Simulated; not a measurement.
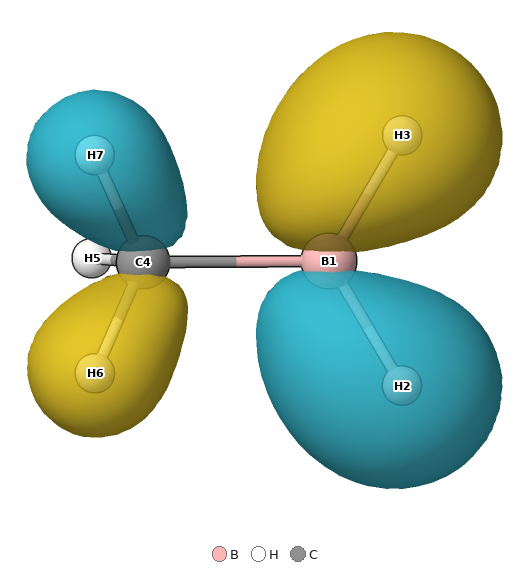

*CH₅B. The HOMO at ±0.15 Å⁻³ᐟ² (yellow and cyan are the two phases), seen at a tilt.*

Computed with RKS r2SCAN/def2-TZVP.

```xyz
7

B    -0.0193    0.0192   -0.0136
H     0.0044    0.2500    1.1618
H     1.0009   -0.3159   -0.5446
C    -1.3486    0.0654   -0.8042
H    -1.7435   -0.9607   -0.6874
H    -2.1176    0.7217   -0.3924
H    -1.2509    0.2202   -1.8803
```

> What is the character of this orbital?

By Hirshfeld shares it lies mainly on B1 (about 35 %), H2 (about 25 %), H3 (about 25 %) and C4 (about 10 %). Its energy is −7.89 eV.

Run time: the r2SCAN/def2-TZVP relaxation behind this (7 atoms in its input) took 14 s of wall time on 2 threads of Arm Neoverse V2, with a peak memory of 0.14 GiB. The host was shared with other jobs. The program was a development build.
